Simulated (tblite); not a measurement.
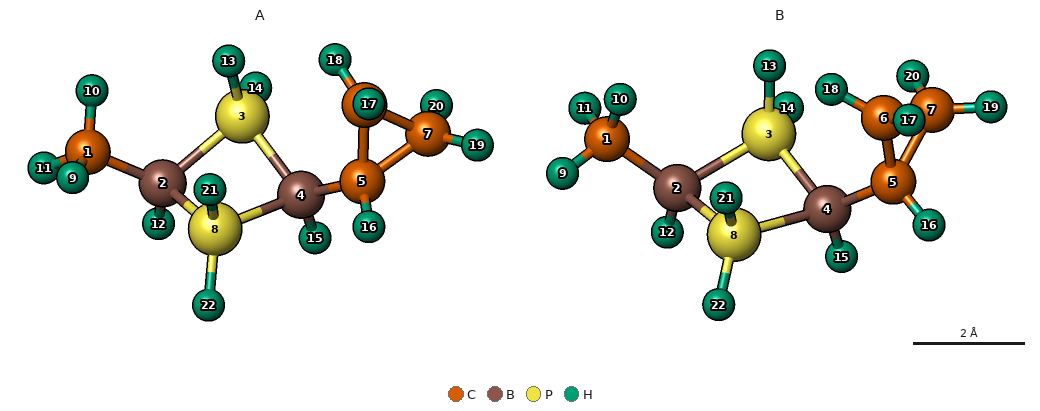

Two geometries of C4H14B2P2, drawn at one scale. One is the start of a relaxation, the other its converged end. Style: ball-and-stick. Shown at a tilt.

Method: tblite, GFN2-xTB geometry optimisation, gas phase. 

**Which geometry has the lower energy?**

Structure B is the relaxed one. Over 160 geometry steps the energy falls by 1.379 eV. The atom that moves furthest after the best rigid fit is H11 (1.17 Å). By element the largest moves are H 1.17 Å, C 0.53 Å, P 0.43 Å, B 0.30 Å. Near-neighbour distances that change, for instance: P3–B4 1.871 → 1.960 Å, B2–P3 1.893 → 1.969 Å, B4–P8 1.906 → 1.973 Å, B4–C5 1.558 → 1.598 Å. Bond angles that change, for instance: H21–P8–H22 116.3° → 96.2°, H13–P3–H14 112.9° → 96.2°, B2–P3–H14 113.7° → 123.2°. Groups turn about C1–B2 by about 55°, B4–C5 by about 35°.

Run time: the GFN2-xTB geometry optimisation behind this (22 atoms in its input) took 1.2 s of wall time on one thread of Arm Neoverse V2, with a peak memory of 0.18 GiB. The host was shared, so the time is rough.
